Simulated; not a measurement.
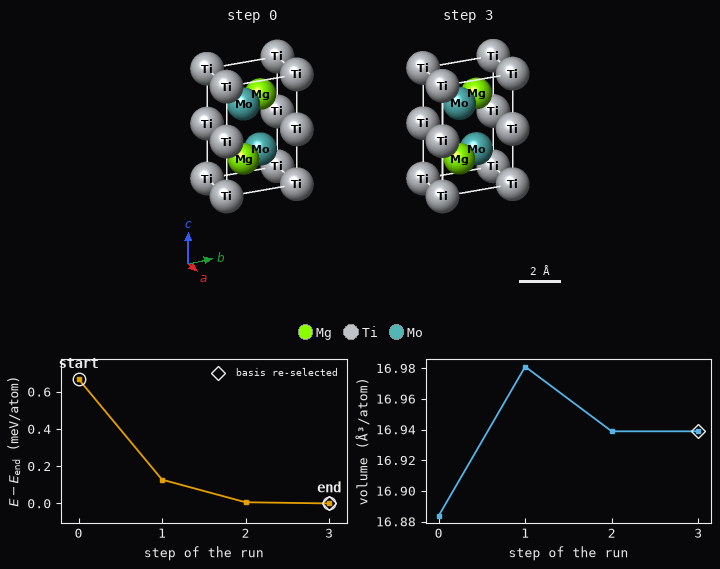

First and last geometry of a relaxation of solid MgTiMo (built on the KZnP type) (coarse preliminary run), with the history of the run. Style: spheres-only. Shown: the cell of the calculation, slightly off an axis.

Case: KZnP type (P6_3/mmc, No. 194).

Theory: DFT PBE, scalar-relativistic, plane waves, PAW. Settings: plane-wave cutoff 420 eV; k-point mesh 6 × 6 × 4; occupations gaussian; smearing width 0.1 eV; no spin polarisation; cell and atoms relaxed; force threshold 0.04 eV/Å; at most 70 steps.

### Read the history and describe the run.

It converged. The atoms keep their places relative to the cell (all moves are under 0.005 Å). The drawn cell changes as follows: a = b 4.621 → 4.612 Å (−0.2 %), c 5.479 → 5.518 Å (+0.7 %); the volume changes by +0.3 %. Some distances before and after: Ti–Ti 2.739 → 2.759 Å, Mg–Mo 2.739 → 2.759 Å, Mg–Mo 2.668 → 2.663 Å. The space group stays P6_3/mmc (No. 194). The energy falls by 0.7 meV per atom in 2 accepted moves (3 points after the start). All forces vanish by symmetry, so only the cell relaxes. The pressure goes from 0.38 to 0.02 GPa. The SCF was repeated once at an unchanged geometry on a basis and grid sized afresh for the cell, which shifted the energy by less than 0.05 meV per atom at most. The run took 20 s on 1 thread of Arm Neoverse V2, with other jobs on the host, peak memory 0.41 GiB.
